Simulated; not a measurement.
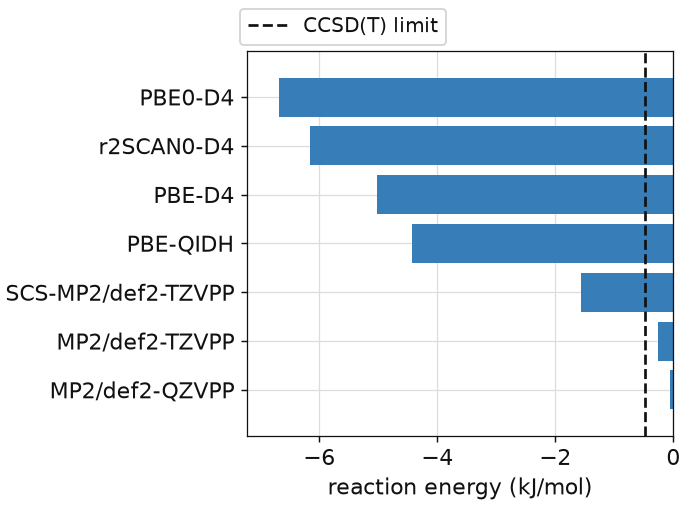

Electronic reaction energy of CH₅InOS₂ (C[O][In]([SH])[SH]) + Si₂H₅SF (F[SiH]([SiH3])S) → InH₂S₂F ([F][In]([SH])[SH]) + CH₈OSSi₂ (CO[SiH]([SiH3])S) (SMILES in brackets) at several levels (functionals in def2-TZVPP unless a basis is named), isolated molecules at PBE0-D4 triple-zeta geometries, minima by their frequencies, no zero-point or thermal terms. The line is frozen-core CCSD(T) at the basis limit (MP2 extrapolated from triple and quadruple zeta, plus CCSD(T) less MP2 in a smaller set). PBE-QIDH holds a correlation term that converges slowly with the basis, so part of the distance to the limit is basis error. No dispersion term is added to PBE-QIDH. The distance of SCS-MP2/def2-TZVPP, MP2/def2-TZVPP and MP2/def2-QZVPP to the limit includes basis error. Core potentials past Kr.

**Which level comes closest to the line (CCSD(T) limit), and which misses most?**

Closest MP2/def2-TZVPP (−0.3 kJ/mol), against −0.5 kJ/mol; farthest PBE0-D4 (−6.7 kJ/mol).

**Give the values.**

```csv
level,kJ/mol,less CCSD(T) limit
PBE0-D4,−6.7,−6.2
r2SCAN0-D4,−6.2,−5.7
PBE-D4,−5.0,−4.5
PBE-QIDH,−4.4,−4.0
SCS-MP2/def2-TZVPP,−1.6,−1.1
MP2/def2-TZVPP,−0.3,0.2
MP2/def2-QZVPP,−0.1,0.4
CCSD(T) limit,−0.5,0.0
```

Note: outer-core shells are correlated without core-valence functions, which makes the correlated values less sure; spin-orbit coupling is left out, and with In it can shift these values; one conformer of each flexible molecule.
